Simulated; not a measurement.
AlNH5ClO: molecular dynamics (part 1 of 3)

System: AlNH5ClO.
Method: RHF/def2-SVP.

It belongs to a series of runs on one base structure; here: dynamics from the highest image of the converged band.

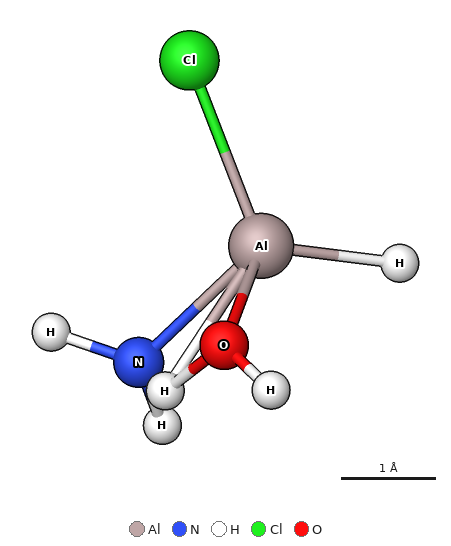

**Figure 1.** The starting structure (ball-and-stick view, seen at a tilt). Sticks mark near contacts. Bond lengths as drawn: Al–Cl 2.13 Å, Al–H 1.57 to 1.97 Å, Al–N 1.91 Å, Al–O 1.88 Å, H–N 1.01 Å and H–O 0.94 to 1.14 Å.

Input
```yaml
crystal:
  periodic: [false, false, false]
  atoms:
    - { symbol: Al, position_ang: [0.058063, -0.250789, 0.121874] }
    - { symbol: "N", position_ang: [0.073496, -0.118594, 2.03221] }
    - { symbol: H, position_ang: [-0.752668, 0.182339, 2.521565] }
    - { symbol: H, position_ang: [0.87027, 0.288166, 2.493922] }
    - { symbol: Cl, position_ang: [1.831745, 0.508466, -0.783836] }
    - { symbol: H, position_ang: [-1.3186, -0.017413, -0.600816] }
    - { symbol: O, position_ang: [0.28778, -2.02361, 0.694077] }
    - { symbol: H, position_ang: [-0.119703, -2.85477, 0.506239] }
    - { symbol: H, position_ang: [0.173118, -1.456997, 1.679064] }
basis:
  gaussian: { orbitals: def2-SVP }
hamiltonian:
  xc: hf
md:
  timestep: 0.5
  n_steps: 200
  ensemble: nve
  temperature: 300.0
  initial_velocities: maxwell_boltzmann
  seed: 7947
```

Hardware: 1 thread of Arm Neoverse V2, 24 GiB of memory available, shared host.

Launched with:
```bash
dft run input.yaml --threads 1 --pin off --max-ram 2048MiB --backend cpu --events-out ev --progress --plain --runs-dir out
```

What the program printed
```
Engine: dft, aarch64-unknown-linux-gnu
Functional definition: HF
  exchange = exact_x
  correlation = 0
916 factors; integrals over basis functions are off by at most 2.8e-4 eV
mean field evaluation 1: about -22676.0300 eV, gradient 3.8e1 eV
mean field evaluation 2: about -22676.0736 eV, gradient 3.8e1 eV
mean field evaluation 4: about -22679.0580 eV, gradient 2.6e0 eV
mean field evaluation 8: about -22679.0849 eV, gradient 1.5e-1 eV
mean field -22679.08500637 eV, -833.4410015480 hartree, gradient 6.7e-5 eV, S^2 0.000000; 0 other end points of the search recorded, 0 dependent functions left out
the calculation of the forces begins
reference -22679.08500637 eV, -833.4410015480 hartree; 25, 25 occupied and 64, 64 virtual orbitals, 916 factors
md step     0: t =     0.00 fs  T =   300.0 K  F+E_penalty+E_count = -22679.08500637 eV  E_kin = 0.271446 eV  conserved = -22678.81356037 eV  (35 SCF iters)
these checks for a lower state are left out or cut short: starts, cluster_reference, orbital_swaps, neighbouring_geometries, increment
916 factors; integrals over basis functions are off by at most 2.8e-4 eV
mean field evaluation 16: about -22679.0776 eV, gradient 2.3e-4 eV
mean field -22679.07757431 eV, -833.4407284248 hartree, gradient 3.8e-5 eV, S^2 0.000000; 0 other end points of the search recorded, 0 dependent functions left out
the calculation of the forces begins
reference -22679.07757431 eV, -833.4407284248 hartree; 25, 25 occupied and 64, 64 virtual orbitals, 916 factors
md step     1: t =     0.50 fs  T =   291.9 K  F+E_penalty+E_count = -22679.07757431 eV  E_kin = 0.264143 eV  conserved = -22678.81343131 eV  (34 SCF iters)
[... from here on the SCF iterations and repeated set-up lines of each step are left out, up to the last step ...]
md step     2: t =     1.00 fs  T =   270.4 K  F+E_penalty+E_count = -22679.05759873 eV  E_kin = 0.244636 eV  conserved = -22678.81296275 eV  (25 SCF iters)
md step     3: t =     1.50 fs  T =   243.3 K  F+E_penalty+E_count = -22679.03250083 eV  E_kin = 0.220139 eV  conserved = -22678.81236143 eV  (26 SCF iters)
md step     4: t =     2.00 fs  T =   220.6 K  F+E_penalty+E_count = -22679.01157476 eV  E_kin = 0.199616 eV  conserved = -22678.81195894 eV  (26 SCF iters)
md step     5: t =     2.50 fs  T =   208.9 K  F+E_penalty+E_count = -22679.00100985 eV  E_kin = 0.189043 eV  conserved = -22678.81196662 eV  (26 SCF iters)
md step     6: t =     3.00 fs  T =   208.3 K  F+E_penalty+E_count = -22679.00076776 eV  E_kin = 0.188469 eV  conserved = -22678.81229844 eV  (27 SCF iters)
md step     7: t =     3.50 fs  T =   213.5 K  F+E_penalty+E_count = -22679.00582140 eV  E_kin = 0.193157 eV  conserved = -22678.81266489 eV  (27 SCF iters)
md step     8: t =     4.00 fs  T =   218.4 K  F+E_penalty+E_count = -22679.01044022 eV  E_kin = 0.197614 eV  conserved = -22678.81282606 eV  (33 SCF iters)
md step     9: t =     4.50 fs  T =   220.1 K  F+E_penalty+E_count = -22679.01188999 eV  E_kin = 0.199149 eV  conserved = -22678.81274072 eV  (33 SCF iters)
md step    10: t =     5.00 fs  T =   219.6 K  F+E_penalty+E_count = -22679.01125022 eV  E_kin = 0.198717 eV  conserved = -22678.81253333 eV  (34 SCF iters)
md step    11: t =     5.50 fs  T =   220.3 K  F+E_penalty+E_count = -22679.01168281 eV  E_kin = 0.199302 eV  conserved = -22678.81238106 eV  (34 SCF iters)
md step    12: t =     6.00 fs  T =   224.8 K  F+E_penalty+E_count = -22679.01578432 eV  E_kin = 0.203363 eV  conserved = -22678.81242180 eV  (34 SCF iters)
md step    13: t =     6.50 fs  T =   233.0 K  F+E_penalty+E_count = -22679.02347952 eV  E_kin = 0.210780 eV  conserved = -22678.81269968 eV  (33 SCF iters)
md step    14: t =     7.00 fs  T =   241.2 K  F+E_penalty+E_count = -22679.03136571 eV  E_kin = 0.218236 eV  conserved = -22678.81312975 eV  (34 SCF iters)
md step    15: t =     7.50 fs  T =   243.8 K  F+E_penalty+E_count = -22679.03404229 eV  E_kin = 0.220551 eV  conserved = -22678.81349149 eV  (33 SCF iters)
md step    16: t =     8.00 fs  T =   236.4 K  F+E_penalty+E_count = -22679.02740690 eV  E_kin = 0.213897 eV  conserved = -22678.81351037 eV  (33 SCF iters)
md step    17: t =     8.50 fs  T =   220.4 K  F+E_penalty+E_count = -22679.01253608 eV  E_kin = 0.199464 eV  conserved = -22678.81307186 eV  (33 SCF iters)
md step    18: t =     9.00 fs  T =   204.0 K  F+E_penalty+E_count = -22678.99702141 eV  E_kin = 0.184598 eV  conserved = -22678.81242325 eV  (33 SCF iters)
md step    19: t =     9.50 fs  T =   197.9 K  F+E_penalty+E_count = -22678.99112394 eV  E_kin = 0.179074 eV  conserved = -22678.81204990 eV  (27 SCF iters)
md step    20: t =    10.00 fs  T =   208.4 K  F+E_penalty+E_count = -22679.00074909 eV  E_kin = 0.188523 eV  conserved = -22678.81222593 eV  (26 SCF iters)
md step    21: t =    10.50 fs  T =   232.8 K  F+E_penalty+E_count = -22679.02345658 eV  E_kin = 0.210670 eV  conserved = -22678.81278665 eV  (32 SCF iters)
md step    22: t =    11.00 fs  T =   262.2 K  F+E_penalty+E_count = -22679.05065064 eV  E_kin = 0.237261 eV  conserved = -22678.81338969 eV  (35 SCF iters)
md step    23: t =    11.50 fs  T =   286.1 K  F+E_penalty+E_count = -22679.07262172 eV  E_kin = 0.258825 eV  conserved = -22678.81379623 eV  (34 SCF iters)
md step    24: t =    12.00 fs  T =   296.8 K  F+E_penalty+E_count = -22679.08245908 eV  E_kin = 0.268574 eV  conserved = -22678.81388507 eV  (34 SCF iters)
md step    25: t =    12.50 fs  T =   292.4 K  F+E_penalty+E_count = -22679.07820550 eV  E_kin = 0.264590 eV  conserved = -22678.81361578 eV  (34 SCF iters)
md step    26: t =    13.00 fs  T =   276.9 K  F+E_penalty+E_count = -22679.06358690 eV  E_kin = 0.250529 eV  conserved = -22678.81305778 eV  (34 SCF iters)
md step    27: t =    13.50 fs  T =   259.2 K  F+E_penalty+E_count = -22679.04696365 eV  E_kin = 0.234574 eV  conserved = -22678.81238932 eV  (26 SCF iters)
md step    28: t =    14.00 fs  T =   250.6 K  F+E_penalty+E_count = -22679.03856291 eV  E_kin = 0.226728 eV  conserved = -22678.81183474 eV  (26 SCF iters)
md step    29: t =    14.50 fs  T =   260.1 K  F+E_penalty+E_count = -22679.04693401 eV  E_kin = 0.235336 eV  conserved = -22678.81159790 eV  (26 SCF iters)
md step    30: t =    15.00 fs  T =   291.6 K  F+E_penalty+E_count = -22679.07569949 eV  E_kin = 0.263878 eV  conserved = -22678.81182142 eV  (27 SCF iters)
md step    31: t =    15.50 fs  T =   341.3 K  F+E_penalty+E_count = -22679.12134902 eV  E_kin = 0.308803 eV  conserved = -22678.81254635 eV  (33 SCF iters)
md step    32: t =    16.00 fs  T =   397.0 K  F+E_penalty+E_count = -22679.17280504 eV  E_kin = 0.359169 eV  conserved = -22678.81363604 eV  (33 SCF iters)
md step    33: t =    16.50 fs  T =   441.2 K  F+E_penalty+E_count = -22679.21391757 eV  E_kin = 0.399235 eV  conserved = -22678.81468211 eV  (34 SCF iters)
md step    34: t =    17.00 fs  T =   458.7 K  F+E_penalty+E_count = -22679.23006784 eV  E_kin = 0.415032 eV  conserved = -22678.81503609 eV  (33 SCF iters)
md step    35: t =    17.50 fs  T =   446.1 K  F+E_penalty+E_count = -22679.21784527 eV  E_kin = 0.403632 eV  conserved = -22678.81421322 eV  (33 SCF iters)
md step    36: t =    18.00 fs  T =   418.7 K  F+E_penalty+E_count = -22679.19140821 eV  E_kin = 0.378825 eV  conserved = -22678.81258294 eV  (34 SCF iters)
md step    37: t =    18.50 fs  T =   403.0 K  F+E_penalty+E_count = -22679.17605697 eV  E_kin = 0.364630 eV  conserved = -22678.81142734 eV  (26 SCF iters)
md step    38: t =    19.00 fs  T =   417.4 K  F+E_penalty+E_count = -22679.18939905 eV  E_kin = 0.377698 eV  conserved = -22678.81170155 eV  (25 SCF iters)
md step    39: t =    19.50 fs  T =   458.3 K  F+E_penalty+E_count = -22679.22764386 eV  E_kin = 0.414663 eV  conserved = -22678.81298107 eV  (33 SCF iters)
md step    40: t =    20.00 fs  T =   505.2 K  F+E_penalty+E_count = -22679.27127606 eV  E_kin = 0.457110 eV  conserved = -22678.81416627 eV  (32 SCF iters)
md step    41: t =    20.50 fs  T =   537.6 K  F+E_penalty+E_count = -22679.30103287 eV  E_kin = 0.486390 eV  conserved = -22678.81464292 eV  (33 SCF iters)
md step    42: t =    21.00 fs  T =   545.4 K  F+E_penalty+E_count = -22679.30792171 eV  E_kin = 0.493496 eV  conserved = -22678.81442528 eV  (33 SCF iters)
md step    43: t =    21.50 fs  T =   530.7 K  F+E_penalty+E_count = -22679.29395118 eV  E_kin = 0.480183 eV  conserved = -22678.81376832 eV  (33 SCF iters)
md step    44: t =    22.00 fs  T =   503.5 K  F+E_penalty+E_count = -22679.26853453 eV  E_kin = 0.455587 eV  conserved = -22678.81294746 eV  (34 SCF iters)
md step    45: t =    22.50 fs  T =   477.3 K  F+E_penalty+E_count = -22679.24410785 eV  E_kin = 0.431894 eV  conserved = -22678.81221364 eV  (36 SCF iters)
md step    46: t =    23.00 fs  T =   464.4 K  F+E_penalty+E_count = -22679.23198709 eV  E_kin = 0.420204 eV  conserved = -22678.81178312 eV  (26 SCF iters)
md step    47: t =    23.50 fs  T =   471.9 K  F+E_penalty+E_count = -22679.23879474 eV  E_kin = 0.426974 eV  conserved = -22678.81182033 eV  (25 SCF iters)
md step    48: t =    24.00 fs  T =   498.9 K  F+E_penalty+E_count = -22679.26382747 eV  E_kin = 0.451424 eV  conserved = -22678.81240369 eV  (26 SCF iters)
md step    49: t =    24.50 fs  T =   535.5 K  F+E_penalty+E_count = -22679.29799448 eV  E_kin = 0.484545 eV  conserved = -22678.81344940 eV  (34 SCF iters)
md step    50: t =    25.00 fs  T =   564.7 K  F+E_penalty+E_count = -22679.32552388 eV  E_kin = 0.510928 eV  conserved = -22678.81459608 eV  (33 SCF iters)
md step    51: t =    25.50 fs  T =   569.0 K  F+E_penalty+E_count = -22679.32997972 eV  E_kin = 0.514803 eV  conserved = -22678.81517711 eV  (32 SCF iters)
md step    52: t =    26.00 fs  T =   541.4 K  F+E_penalty+E_count = -22679.30442524 eV  E_kin = 0.489862 eV  conserved = -22678.81456297 eV  (32 SCF iters)
md step    53: t =    26.50 fs  T =   494.1 K  F+E_penalty+E_count = -22679.26001920 eV  E_kin = 0.447083 eV  conserved = -22678.81293627 eV  (33 SCF iters)
md step    54: t =    27.00 fs  T =   453.7 K  F+E_penalty+E_count = -22679.22211567 eV  E_kin = 0.410514 eV  conserved = -22678.81160179 eV  (32 SCF iters)
md step    55: t =    27.50 fs  T =   441.2 K  F+E_penalty+E_count = -22679.21095456 eV  E_kin = 0.399208 eV  conserved = -22678.81174619 eV  (25 SCF iters)
md step    56: t =    28.00 fs  T =   455.1 K  F+E_penalty+E_count = -22679.22481380 eV  E_kin = 0.411803 eV  conserved = -22678.81301080 eV  (33 SCF iters)
md step    57: t =    28.50 fs  T =   475.9 K  F+E_penalty+E_count = -22679.24471926 eV  E_kin = 0.430572 eV  conserved = -22678.81414756 eV  (32 SCF iters)
md step    58: t =    29.00 fs  T =   483.8 K  F+E_penalty+E_count = -22679.25229628 eV  E_kin = 0.437790 eV  conserved = -22678.81450661 eV  (32 SCF iters)
md step    59: t =    29.50 fs  T =   471.0 K  F+E_penalty+E_count = -22679.24034151 eV  E_kin = 0.426129 eV  conserved = -22678.81421294 eV  (33 SCF iters)
md step    60: t =    30.00 fs  T =   440.4 K  F+E_penalty+E_count = -22679.21210116 eV  E_kin = 0.398524 eV  conserved = -22678.81357703 eV  (33 SCF iters)
md step    61: t =    30.50 fs  T =   402.3 K  F+E_penalty+E_count = -22679.17681703 eV  E_kin = 0.363988 eV  conserved = -22678.81282903 eV  (34 SCF iters)
md step    62: t =    31.00 fs  T =   368.8 K  F+E_penalty+E_count = -22679.14587846 eV  E_kin = 0.333709 eV  conserved = -22678.81216988 eV  (34 SCF iters)
md step    63: t =    31.50 fs  T =   351.0 K  F+E_penalty+E_count = -22679.12939133 eV  E_kin = 0.317576 eV  conserved = -22678.81181568 eV  (26 SCF iters)
md step    64: t =    32.00 fs  T =   354.4 K  F+E_penalty+E_count = -22679.13266645 eV  E_kin = 0.320710 eV  conserved = -22678.81195660 eV  (26 SCF iters)
md step    65: t =    32.50 fs  T =   376.5 K  F+E_penalty+E_count = -22679.15330178 eV  E_kin = 0.340639 eV  conserved = -22678.81266270 eV  (34 SCF iters)
md step    66: t =    33.00 fs  T =   405.2 K  F+E_penalty+E_count = -22679.18036196 eV  E_kin = 0.366608 eV  conserved = -22678.81375361 eV  (32 SCF iters)
md step    67: t =    33.50 fs  T =   423.2 K  F+E_penalty+E_count = -22679.19760773 eV  E_kin = 0.382917 eV  conserved = -22678.81469052 eV  (32 SCF iters)
md step    68: t =    34.00 fs  T =   417.0 K  F+E_penalty+E_count = -22679.19204260 eV  E_kin = 0.377330 eV  conserved = -22678.81471274 eV  (32 SCF iters)
md step    69: t =    34.50 fs  T =   388.4 K  F+E_penalty+E_count = -22679.16497439 eV  E_kin = 0.351472 eV  conserved = -22678.81350216 eV  (36 SCF iters)
md step    70: t =    35.00 fs  T =   357.7 K  F+E_penalty+E_count = -22679.13556775 eV  E_kin = 0.323618 eV  conserved = -22678.81194964 eV  (34 SCF iters)
md step    71: t =    35.50 fs  T =   348.7 K  F+E_penalty+E_count = -22679.12709665 eV  E_kin = 0.315511 eV  conserved = -22678.81158532 eV  (33 SCF iters)
md step    72: t =    36.00 fs  T =   367.6 K  F+E_penalty+E_count = -22679.14526529 eV  E_kin = 0.332571 eV  conserved = -22678.81269444 eV  (33 SCF iters)
md step    73: t =    36.50 fs  T =   398.0 K  F+E_penalty+E_count = -22679.17411988 eV  E_kin = 0.360144 eV  conserved = -22678.81397554 eV  (33 SCF iters)
md step    74: t =    37.00 fs  T =   419.6 K  F+E_penalty+E_count = -22679.19403934 eV  E_kin = 0.379694 eV  conserved = -22678.81434525 eV  (31 SCF iters)
md step    75: t =    37.50 fs  T =   424.3 K  F+E_penalty+E_count = -22679.19785809 eV  E_kin = 0.383943 eV  conserved = -22678.81391480 eV  (33 SCF iters)
md step    76: t =    38.00 fs  T =   417.0 K  F+E_penalty+E_count = -22679.19062566 eV  E_kin = 0.377344 eV  conserved = -22678.81328119 eV  (33 SCF iters)
md step    77: t =    38.50 fs  T =   407.4 K  F+E_penalty+E_count = -22679.18142971 eV  E_kin = 0.368658 eV  conserved = -22678.81277201 eV  (34 SCF iters)
md step    78: t =    39.00 fs  T =   404.2 K  F+E_penalty+E_count = -22679.17811489 eV  E_kin = 0.365688 eV  conserved = -22678.81242672 eV  (34 SCF iters)
md step    79: t =    39.50 fs  T =   413.1 K  F+E_penalty+E_count = -22679.18605737 eV  E_kin = 0.373788 eV  conserved = -22678.81226978 eV  (34 SCF iters)
md step    80: t =    40.00 fs  T =   436.6 K  F+E_penalty+E_count = -22679.20748443 eV  E_kin = 0.395065 eV  conserved = -22678.81241915 eV  (34 SCF iters)
md step    81: t =    40.50 fs  T =   471.6 K  F+E_penalty+E_count = -22679.23973997 eV  E_kin = 0.426754 eV  conserved = -22678.81298632 eV  (34 SCF iters)
md step    82: t =    41.00 fs  T =   508.4 K  F+E_penalty+E_count = -22679.27391276 eV  E_kin = 0.460024 eV  conserved = -22678.81388912 eV  (34 SCF iters)
md step    83: t =    41.50 fs  T =   532.6 K  F+E_penalty+E_count = -22679.29658962 eV  E_kin = 0.481895 eV  conserved = -22678.81469503 eV  (33 SCF iters)
md step    84: t =    42.00 fs  T =   532.8 K  F+E_penalty+E_count = -22679.29680328 eV  E_kin = 0.482103 eV  conserved = -22678.81470004 eV  (33 SCF iters)
md step    85: t =    42.50 fs  T =   511.4 K  F+E_penalty+E_count = -22679.27629441 eV  E_kin = 0.462764 eV  conserved = -22678.81353009 eV  (33 SCF iters)
md step    86: t =    43.00 fs  T =   488.3 K  F+E_penalty+E_count = -22679.25382054 eV  E_kin = 0.441845 eV  conserved = -22678.81197530 eV  (34 SCF iters)
md step    87: t =    43.50 fs  T =   487.3 K  F+E_penalty+E_count = -22679.25257367 eV  E_kin = 0.440936 eV  conserved = -22678.81163764 eV  (34 SCF iters)
md step    88: t =    44.00 fs  T =   513.2 K  F+E_penalty+E_count = -22679.27736744 eV  E_kin = 0.464375 eV  conserved = -22678.81299223 eV  (34 SCF iters)
md step    89: t =    44.50 fs  T =   545.5 K  F+E_penalty+E_count = -22679.30824145 eV  E_kin = 0.493599 eV  conserved = -22678.81464230 eV  (34 SCF iters)
```

Time and hardware: the run behind this (9 atoms in its input) took 3.9 min (wall time) on one thread of Arm Neoverse V2. The machine was shared with other jobs. The program was a development build.
